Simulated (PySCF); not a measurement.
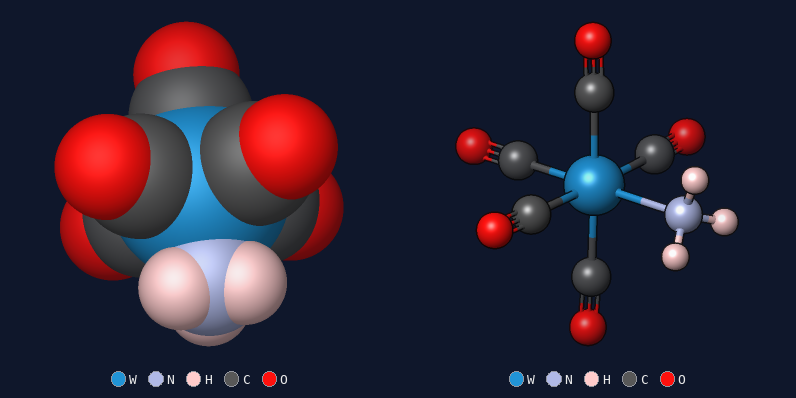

The same structure drawn twice, from different directions.

The species is neutral and a spin singlet. The geometry was computed by an optimisation with PBE0-D3(BJ)/def2-SVP. No frequency run is at hand to confirm it as a minimum.

Which formula does it have?

C5H3NO5W, 15 atoms: 5 carbon, 3 hydrogen, 1 nitrogen, 5 oxygen and 1 tungsten.

How many bonds of each kind are drawn?

5 C–W, 5 C–O, 3 N–H, 1 N–W.

What is its SMILES?

[NH3]->[W](<-[C-]#[O+])(<-[C-]#[O+])(<-[C-]#[O+])(<-[C-]#[O+])<-[C-]#[O+]

The PBE0-D3(BJ)/def2-SVP geometry optimisation behind this (15 atoms in its input) took 4 min (wall time) on one thread of Arm Neoverse V1, with a peak memory of 0.94 GiB. The host was shared with other jobs.
